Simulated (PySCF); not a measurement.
C$_{6}$H$_{7}$ClO$_{2}$ (SMILES O=C1C=COC[C@H]1CCl)

Input file:

```
{"job": {"xc": "CAM-B3LYP", "basis": "pcSseg-1", "kind": "nmr", "pop": true}, "charge": 0, "multiplicity": 1}
O      0.076645    -2.308642     0.439873
C     -0.360226    -1.215848     0.158142
C     -1.759522    -0.836333     0.218735
C     -2.148158     0.432555     0.009014
O     -1.343301     1.481231    -0.132367
C      0.031436     1.249550     0.141492
C      0.529696    -0.088957    -0.395913
C      1.986106    -0.337737    -0.041851
Cl     3.051577     0.840794    -0.848406
H     -2.484981    -1.612734     0.392200
H     -3.190036     0.721354    -0.047428
H      0.574614     2.081453    -0.311696
H      0.174132     1.281983     1.231769
H      0.415103    -0.105787    -1.487542
H      2.151893    -0.241529     1.031466
H      2.287424    -1.332408    -0.368899
```

Command:

```sh
OMP_NUM_THREADS=1 python ens_run.py task.json out
```

Geometry: GFN2-xTB.

The calculation used PySCF 2.14.0, CAM-B3LYP/pcSseg-1, SCF density, gas phase, non-relativistic.

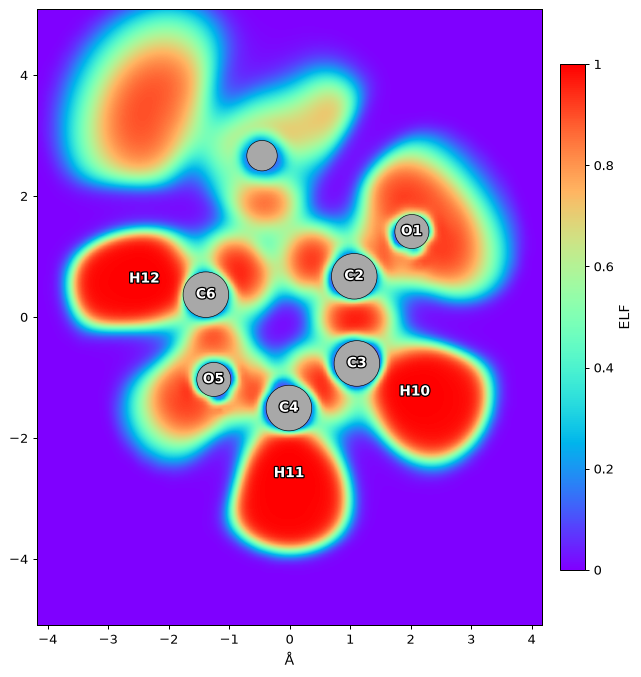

Figure 1. Electron localisation function on the plane of atoms C3, C4 and O5. Grey discs cover the atomic cores.

> Describe what can be read from this map.

The section cuts through O, C and H sites. C–O (1.21 Å): the ELF peaks at about 0.85 between the atoms; a multiple bond. C–C (1.34 Å): the ELF peaks at about 0.95 between the atoms (a multiple bond). C–H (1.08 Å): the ELF climbs to about 1 towards the hydrogen, as it does in any bond to H: a covalent bond by its length. C–O (1.33 Å): the ELF peaks at about 0.90 between the atoms: a shared but strongly polarised pair. C–C (1.45 Å): the ELF peaks at about 0.95 between the atoms: a covalent bond. The ELF also peaks beside O5, O1 and Cl9, away from the bonds: lone-pair regions.

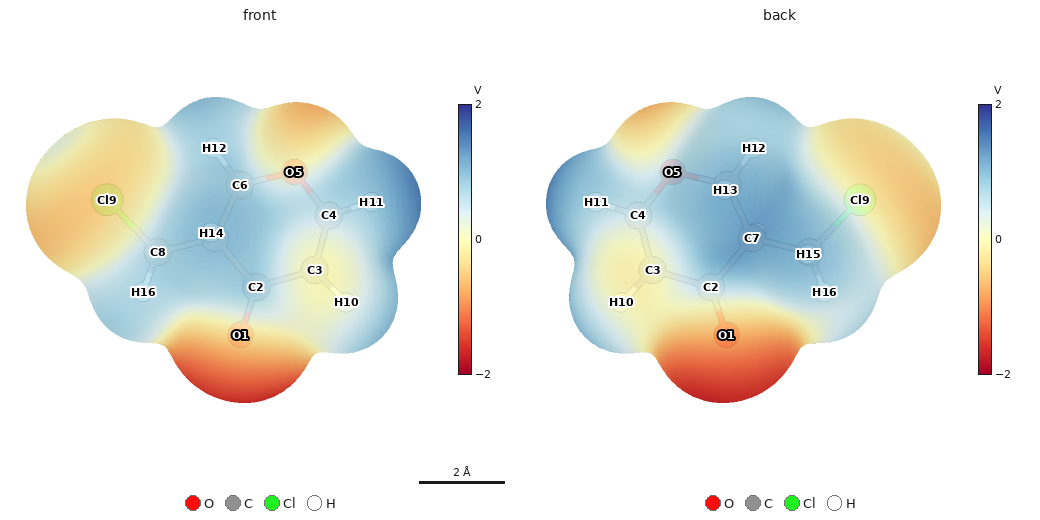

Figure 2. The molecular electrostatic potential painted on the density surface at 0.002 e/bohr³, seen from the front and from behind; the colour scale runs from red (negative) to blue (positive).

> Where is the surface potential most negative and most positive?

The most negative region (about −1.7 V) lies over O1, the most positive (about +1.5 V) over H11. Cl9 shows a σ-hole: about +0.3 V at the tip opposite its bond, against about −0.2 V on its flanks. O1 is a likely acceptor of a hydrogen bond.

> How polar is the molecule by this calculation?

Its dipole moment is 2.56 D.

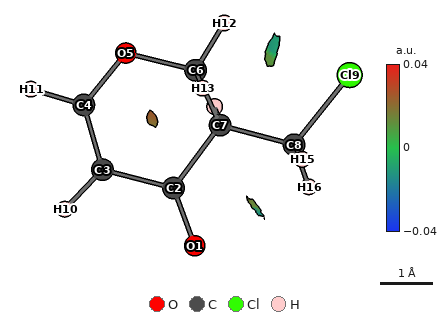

Figure 3. Non-covalent interaction (NCI) plot: the surface where the reduced density gradient is 0.4, for densities under 0.05 a.u., coloured by sign(λ₂)ρ; seen at an oblique angle.

> What holds or crowds the atoms apart from the covalent bonds?

Between C8 and H16 on one side and O1 and C2 on the other: a weak contact, attractive (blue-green) on one side and crowded (olive to red) on the other; near H12, C6 and Cl9: mostly steric crowding (olive to red); inside the ring or cage of C2, C3, C4, O5, C6 and C7: steric crowding (red).

Timing: the CAM-B3LYP/pcSseg-1 NMR shielding run behind this (16 atoms in its input) took 70 s of wall time on one thread of Intel Xeon Platinum 8259CL, with a peak memory of 0.99 GiB. The host was shared, so the time is rough.
